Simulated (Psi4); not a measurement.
## GaH2O2F: single-point calculation

GaH2O2F, SMILES [OH][Ga]([OH])[F], computed with revPBE/6-31G*, RKS (Psi4 1.11).

The geometry comes from this level: PBE0-D4/def2-TZVP.

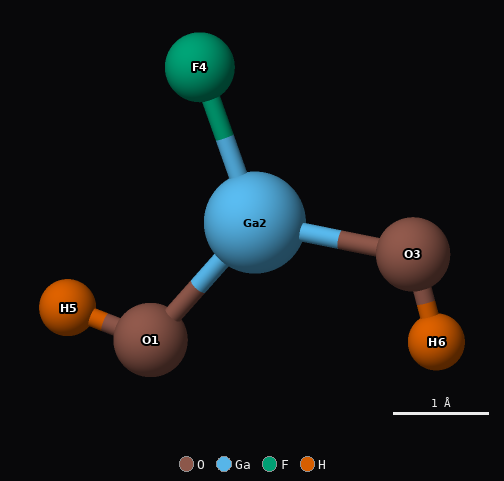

**Figure 1.** The input geometry (ball-and-stick view, seen at a tilt; atoms are numbered from 1 in the order of the input). Sticks mark near contacts.

The input (input.in):
```
memory 2200 mb

molecule mol {
  0 1
  O     -0.56162660     2.55301999    -1.08621458
  Ga    -0.12887932    -0.64704223    -0.22223179
  O      1.50119843    -1.59171631     2.52335129
  F     -1.36551610    -3.00239687    -2.16335847
  H     -1.49061597     2.75711042    -2.63201055
  H      2.12443011    -0.18972850     3.49315874
  units bohr
  symmetry c1
  no_reorient
  no_com
}

set {
  basis 6-31G*
  puream true
  e_convergence 1e-09
  d_convergence 1e-08
  scf_type pk
  dft_radial_points 99
  dft_spherical_points 590
}

result, w = energy('revpbe', return_wfn=True)
oeprop(w, 'QUADRUPOLE', 'MAYER_INDICES', 'MULLIKEN_CHARGES', title='REVPBE')
```

Launched with:
```bash
psi4 -n 1 input.in input.out
```

The program's output:
```
Psi4 1.11 release

   => Loading Basis Set <=

    Name: 6-31G*
    Role: ORBITAL
    Keyword: BASIS

         ---------------------------------------------------------
                                   SCF
                              RKS Reference
                        1 Threads,   2098 MiB Core
         ---------------------------------------------------------

  ==> Geometry <==

    Molecular point group: c1
    Full point group: C1

    Geometry (in Bohr), charge = 0, multiplicity = 1:

       Center              X                  Y                   Z               Mass
    ------------   -----------------  -----------------  -----------------  -----------------
         O           -0.561626600000     2.553019990000    -1.086214580000    15.994914619570
         GA          -0.128879320000    -0.647042230000    -0.222231790000    68.925573500000
         O            1.501198430000    -1.591716310000     2.523351290000    15.994914619570
         F           -1.365516100000    -3.002396870000    -2.163358470000    18.998403162730
         H           -1.490615970000     2.757110420000    -2.632010550000     1.007825032230
         H            2.124430110000    -0.189728500000     3.493158740000     1.007825032230

  Running in c1 symmetry.

  Rotational constants: A =      0.19738  B =      0.16520  C =      0.08994 [cm^-1]
  Rotational constants: A =   5917.33689  B =   4952.63547  C =   2696.39785 [MHz]
  Nuclear repulsion =  297.914371546032044

  Charge       = 0
  Multiplicity = 1
  Electrons    = 58
  Nalpha       = 29
  Nbeta        = 29

  ==> Algorithm <==

  SCF Algorithm Type is PK.
  DIIS enabled.
  MOM disabled.
  Fractional occupation disabled.
  Guess Type is SAD.
  Energy threshold   = 1.00e-09
  Density threshold  = 1.00e-08
  Integral threshold = 1.00e-12

  ==> Primary Basis <==

  Basis Set: 6-31G*
    Blend: 6-31G*
    Number of shells: 34
    Number of basis functions: 78
    Number of Cartesian functions: 84
    Spherical Harmonics?: true
    Max angular momentum: 2

  ==> DFT Potential <==

   => LibXC <=

    Version 7.1.2

   => Composite Functional: REVPBE <=

    revPBE GGA Exchange-Correlation Functional

    Deriv               =              1
    GGA                 =           TRUE
    Meta                =          FALSE

    Exchange Hybrid     =          FALSE
    MP2 Hybrid          =          FALSE

   => Exchange Functionals <=

    1.0000   XC_GGA_X_PBE_R

   => Correlation Functionals <=

    1.0000     XC_GGA_C_PBE

   => LibXC Density Thresholds  <==

    XC_GGA_C_PBE:  1.00E-12
    XC_GGA_X_PBE_R:  1.00E-15

   => Molecular Quadrature <=

    Radial Scheme          =       TREUTLER
    Pruning Scheme         =           NONE
    Nuclear Scheme         =       TREUTLER

    Blocking Scheme        =         OCTREE
    BS radius alpha        =              1
    Pruning alpha          =              1
    Radial Points          =             99
    Spherical Points       =            590
    Total Points           =         337316
    Total Blocks           =           2472
    Max Points             =            256
    Max Functions          =             76
    Weights Tolerance      =       1.00E-15

  ==> Integral Setup <==

  Using in-core PK algorithm.
   Calculation information:
      Number of atoms:                   6
      Number of AO shells:              34
      Number of primitives:             96
      Number of atomic orbitals:        84
      Number of basis functions:        78

      Integral cutoff                 1.00e-12
      Number of threads:                 1

  Performing in-core PK
  Using 9495642 doubles for integral storage.
  We computed 157840 shell quartets total.
  Whereas there are 177310 unique shell quartets.

  ==> DiskJK: Disk-Based J/K Matrices <==

    J tasked:                  Yes
    K tasked:                   No
    wK tasked:                  No
    Memory [MiB]:             1018
    Schwarz Cutoff:          1E-12

  Cached 100.0% of DFT collocation blocks in 0.542 [GiB].

  Minimum eigenvalue in the overlap matrix is 1.7816308994E-02.
  Reciprocal condition number of the overlap matrix is 4.7408144936E-03.
    Using symmetric orthogonalization.

  ==> Pre-Iterations <==

  SCF Guess: Superposition of Atomic Densities via on-the-fly atomic UHF (no occupation information).

   -------------------------
    Irrep   Nso     Nmo
   -------------------------
     A         78      78
   -------------------------
    Total      78      78
   -------------------------

  ==> Iterations <==

                        Total Energy        Delta E     RMS |[F,P]|

   @RKS iter SAD: -2172.56995971023525   -2.17257e+03   0.00000e+00
   @RKS iter   1: -2173.88358661609345   -1.31363e+00   3.97981e-02 DIIS/ADIIS
   @RKS iter   2: -2125.65062186865907    4.82330e+01   1.01903e-01 ADIIS
   @RKS iter   3: -2173.55398773410889   -4.79034e+01   4.73364e-02 DIIS/ADIIS
   @RKS iter   4: -2175.84873802007587   -2.29475e+00   5.25901e-03 DIIS/ADIIS
   @RKS iter   5: -2175.73719993270834    1.11538e-01   8.56960e-03 DIIS/ADIIS
   @RKS iter   6: -2175.91292020710125   -1.75720e-01   8.33209e-04 DIIS/ADIIS
   @RKS iter   7: -2175.91361912296543   -6.98916e-04   6.68641e-04 DIIS/ADIIS
   @RKS iter   8: -2175.91467077386460   -1.05165e-03   1.21870e-04 DIIS/ADIIS
   @RKS iter   9: -2175.91469007723617   -1.93034e-05   6.63176e-05 DIIS
   @RKS iter  10: -2175.91469994713316   -9.86990e-06   5.75790e-06 DIIS
   @RKS iter  11: -2175.91470003837367   -9.12405e-08   6.26395e-07 DIIS
   @RKS iter  12: -2175.91470003935183   -9.78162e-10   8.26474e-08 DIIS
   @RKS iter  13: -2175.91470003937411   -2.22826e-11   7.82013e-09 DIIS
  Energy and wave function converged.

  ==> Post-Iterations <==

   Electrons on quadrature grid:
      Ntotal   =   58.0000008372 ; deviation = 8.372e-07

    Orbital Energies [Eh]
    ---------------------

    Doubly Occupied:

       1A   -370.974292     2A    -45.379733     3A    -40.220676
       4A    -40.215449     5A    -40.215015     6A    -24.244155
       7A    -18.793385     8A    -18.792430     9A     -5.322544
      10A     -3.652173    11A     -3.642187    12A     -3.640886
      13A     -1.031319    14A     -0.919828    15A     -0.912726
      16A     -0.761106    17A     -0.760273    18A     -0.759434
      19A     -0.751048    20A     -0.748782    21A     -0.471564
      22A     -0.438009    23A     -0.378313    24A     -0.323964
      25A     -0.320182    26A     -0.311986    27A     -0.288816
      28A     -0.281327    29A     -0.263484

    Virtual:

      30A     -0.077358    31A     -0.022092    32A      0.019614
      33A      0.037002    34A      0.096727    35A      0.111974
      36A      0.135096    37A      0.137889    38A      0.219050
      39A      0.242209    40A      0.434147    41A      0.446689
      42A      0.504019    43A      0.648749    44A      0.663337
      45A      0.836217    46A      0.871701    47A      0.896781
      48A      0.932276    49A      0.944410    50A      0.989245
      51A      1.079606    52A      1.144931    53A      1.244337
      54A      1.279462    55A      1.311292    56A      1.435525
      57A      1.500544    58A      1.655425    59A      1.660697
      60A      1.670968    61A      1.697194    62A      1.761283
      63A      1.774449    64A      1.787903    65A      1.901189
      66A      1.912961    67A      1.918900    68A      2.027118
      69A      2.090131    70A      2.194902    71A      2.281312
      72A      2.378384    73A      2.399416    74A      2.751295
      75A      2.763985    76A      2.972365    77A      3.049665
      78A      3.128446

    Final Occupation by Irrep:
              A
    DOCC [    29 ]
    NA   [    29 ]
    NB   [    29 ]

  @RKS Final Energy: -2175.91470003937411

   => Energetics <=

    Nuclear Repulsion Energy =            297.9143715460320436
    One-Electron Energy =               -3625.0494540688741836
    Two-Electron Energy =                1254.5098693787895172
    DFT Exchange-Correlation Energy =    -103.2894868953215024
    Empirical Dispersion Energy =           0.0000000000000000
    VV10 Nonlocal Energy =                  0.0000000000000000
    Total Energy =                      -2175.9147000393741109

Computation Completed

Properties will be evaluated at   0.000000,   0.000000,   0.000000 [a0]

Properties computed using the SCF density matrix

 Multipole Moments:

 ------------------------------------------------------------------------------------
     Multipole            Electronic (a.u.)      Nuclear  (a.u.)        Total (a.u.)
 ------------------------------------------------------------------------------------

 L = 1.  Multiply by 2.5417464519 to convert [e a0] to [Debye]
 Dipole X            :          8.1650632           -8.1345150            0.0305482
 Dipole Y            :         37.5647479          -36.8220696            0.7426783
 Dipole Z            :         14.0187990          -14.0011698            0.0176291
 Magnitude           :                                                    0.7435153

 ------------------------------------------------------------------------------------

	total time  =         14 seconds =       0.23 minutes

Properties will be evaluated at   0.000000,   0.000000,   0.000000 [a0]

Properties computed using the REVPBE density matrix

 Multipole Moments:

 ------------------------------------------------------------------------------------
     Multipole            Electronic (a.u.)      Nuclear  (a.u.)        Total (a.u.)
 ------------------------------------------------------------------------------------

 L = 1.  Multiply by 2.5417464519 to convert [e a0] to [Debye]
 Dipole X            :          8.1650632           -8.1345150            0.0305482
 Dipole Y            :         37.5647479          -36.8220696            0.7426783
 Dipole Z            :         14.0187990          -14.0011698            0.0176291
 Magnitude           :                                                    0.7435153

 L = 2.  Multiply by 1.3450342976 to convert [e a0^2] to [Debye ang]
 Quadrupole XX       :        -66.7442556           44.5839228          -22.1603328
 Quadrupole XY       :         -4.9627252            4.3840272           -0.5786981
 Quadrupole XZ       :        -73.3863146           74.0038535            0.6175388
 Quadrupole YY       :       -202.3007304          174.1574856          -28.1432448
 Quadrupole YZ       :         -1.4036094            0.6787492           -0.7248601
 Quadrupole ZZ       :       -144.6233605          123.1590231          -21.4643374
 Traceless XX        :         71.1451932          -69.3828877            1.7623055
 Traceless YY        :        -64.4112815           60.1906751           -4.2206065
 Traceless ZZ        :         -6.7339117            9.1922126            2.4583010

 ------------------------------------------------------------------------------------
  Mulliken Charges: (a.u.)
   Center  Symbol    Alpha    Beta     Spin     Total
       1     O     4.32866  4.32866  0.00000 -0.65732
       2    GA    15.07808 15.07808  0.00000  0.84383
       3     O     4.32564  4.32564  0.00000 -0.65129
       4     F     4.69596  4.69596  0.00000 -0.39193
       5     H     0.28596  0.28596  0.00000  0.42807
       6     H     0.28568  0.28568  0.00000  0.42863

   Total alpha = 29.00000, Total beta = 29.00000, Total charge = -0.00000

  Mayer Bond Indices:

  Irrep: 1 Size: 6 x 6

                 1                   2                   3                   4                   5

    1     0.00000000000000     1.13386285981824     0.03988701309683     0.03832792965539     0.75111540643338
    2     1.13386285981824     0.00000000000000     1.15242667038746     0.99481692817807     0.01909086575211
    3     0.03988701309683     1.15242667038746     0.00000000000000     0.02761820166008     0.00252387239083
    4     0.03832792965539     0.99481692817807     0.02761820166008     0.00000000000000    -0.00067480283184
    5     0.75111540643338     0.01909086575211     0.00252387239083    -0.00067480283184     0.00000000000000
    6     0.00017319596065     0.01901615937868     0.75130188325970     0.00101904006237    -0.00036813407636

                 6

    1     0.00017319596065
    2     0.01901615937868
    3     0.75130188325970
    4     0.00101904006237
    5    -0.00036813407636
    6     0.00000000000000

  Atomic Valences:

 #  #
 Irrep: 1
      1:    1.963366404964493
      2:    3.319213483514561
      3:    1.973757640794904
      4:    1.061107296724079
      5:    0.771687207668124
      6:    0.771142144585043

    Psi4 run time: 0:00:13.78
```

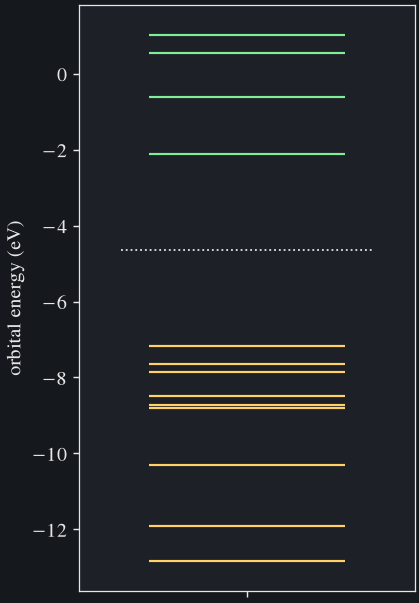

**Figure 2.** Orbital energies near the frontier; the dotted line parts filled from empty levels, and levels within 0.02 eV of each other stand side by side. Highest filled −7.17 eV, lowest empty −2.10 eV, 5.07 eV apart.

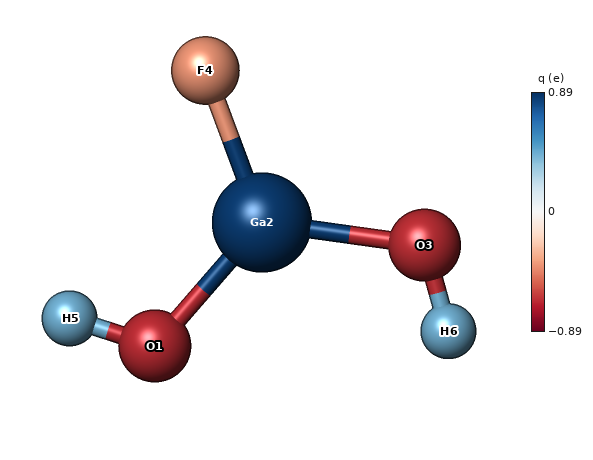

**Figure 3.** Mulliken charges, as the colour of each atom (ball-and-stick view, seen on its broad side; atoms are numbered from 1 in the order of the input; Mulliken charges depend strongly on the basis). By element: O −0.66 to −0.65, Ga +0.84, F −0.39 and H +0.43 e.

Key numbers:

```csv
quantity,value
outcome,converged
total energy,−2175.914700 hartree
basis functions,78
HOMO,−7.17 eV
LUMO,−2.11 eV
dipole moment,1.89 D
hardware,"1 thread of AMD EPYC (Zen 3), 32 GiB of memory available, shared host"
wall time,16 s
peak memory,0.86 GiB
```
